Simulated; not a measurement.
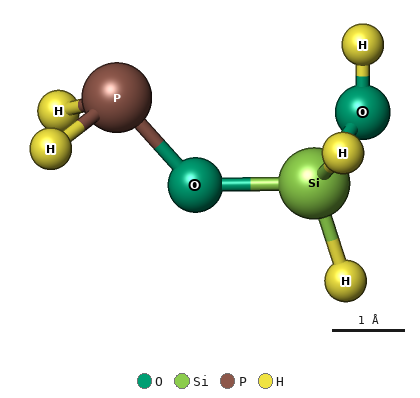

Fig. 1: The structure (ball-and-stick view, seen at a tilt). Bond lengths as drawn: H–O 0.96 Å, H–P 1.43 Å, H–Si 1.48 to 1.49 Å, O–P 1.67 Å and O–Si 1.66 to 1.67 Å.

Single-point calculation of SiPH$_{5}$O$_{2}$

SiPH$_{5}$O$_{2}$, computed with wB97M-V/def2-SVP, RKS.

The geometry was optimised with B3LYP/def2-SVP.

Input
```yaml
crystal:
  periodic: [false, false, false]
  atoms:
    - {symbol: O, position_ang: [-0.294926, 1.186240, -1.679192]}
    - {symbol: Si, position_ang: [0.831048, 0.587520, -0.615138]}
    - {symbol: O, position_ang: [0.274515, -0.744579, 0.225078]}
    - {symbol: P, position_ang: [-0.983700, -0.874802, 1.320788]}
    - {symbol: H, position_ang: [-1.006322, 1.733418, -1.326475]}
    - {symbol: H, position_ang: [1.225083, 1.642966, 0.364111]}
    - {symbol: H, position_ang: [1.968489, 0.110477, -1.427561]}
    - {symbol: H, position_ang: [-0.311848, -1.638766, 2.332108]}
    - {symbol: H, position_ang: [-1.613838, -2.048673, 0.789182]}
basis:
  gaussian:
    orbitals: def2-SVP
hamiltonian:
  xc: {name: wB97M-V}
```

Hardware: 1 thread of Arm Neoverse V1, 24 GiB of memory available, shared host.

Launched with:
```bash
dft run job.yaml --threads 1 --pin off --max-ram 3480MiB --events-out events.jsonl --progress --plain --runs-dir runs
```

The program's output
```
Functional definition: wB97M-V
  name "wB97M-V"
  parameter omega = 0.3/bohr
  parameter cx = 0.15
  parameter cx01 = 1.007
  parameter cx10 = 0.259
  parameter css00 = 0.443
  parameter css04 = -1.437
  parameter css10 = -4.535
  parameter css20 = -3.390
  parameter css43 = 4.278
  parameter cos00 = 1.000
  parameter cos10 = 1.358
  parameter cos20 = 2.924
  parameter cos21 = -8.812
  parameter cos60 = -1.390
  parameter cos61 = 9.142
  parameter b = 6.0
  parameter c = 0.01
  gx(w, u) = 1 - cx + cx01*u + cx10*w
  gss(w, u) = css00 + css04*u^4 + css10*w + css20*w^2 + css43*w^4*u^3
  gos(w, u) = cos00 + cos10*w + (cos20 + cos21*u)*w^2 + (cos60 + cos61*u)*w^6
  exchange = spin_sum(e_x_unif_sr(omega)*gx(b97_w, b97_u_x)) + cx*exact_x_sr(omega) + exact_x_lr(omega)
  correlation = spin_sum(e_c_pw_mod_same_spin*gss(b97_w, b97_u_same))
      + integral(e_c_pw_mod_opposite_spin*gos(b97_w_opposite, b97_u_opposite)) + vv10(b, c)
839 factors; integrals over basis functions are off by at most 1.1e-3 eV
277 factors; integrals over basis functions are off by at most 9.6e-6 eV
mean field evaluation 1: about -21327.6100 eV, gradient 5.3e1 eV
mean field evaluation 2: about -21326.5365 eV, gradient 6.0e1 eV
mean field evaluation 4: about -21332.5884 eV, gradient 2.0e0 eV
mean field evaluation 8: about -21332.6505 eV, gradient 7.0e-2 eV
mean field evaluation 16: about -21332.6505 eV, gradient 3.3e-5 eV
mean field -21332.65053484 eV, -783.9604473656 hartree, gradient 3.3e-5 eV, S^2 0.000000; 0 other end points of the search recorded, 0 dependent functions left out
reference -21332.65057677 eV, -783.9604489064 hartree; 25, 25 occupied and 64, 64 virtual orbitals, 839 factors
Total energy: -21332.65057677 eV, -783.9604489064 hartree
```

Summary

```csv
quantity,value
outcome,converged
total energy,−783.960449 hartree
basis functions,89
SCF solution under orbital rotations,stable
wall time,13 s
peak memory,0.24 GiB
```
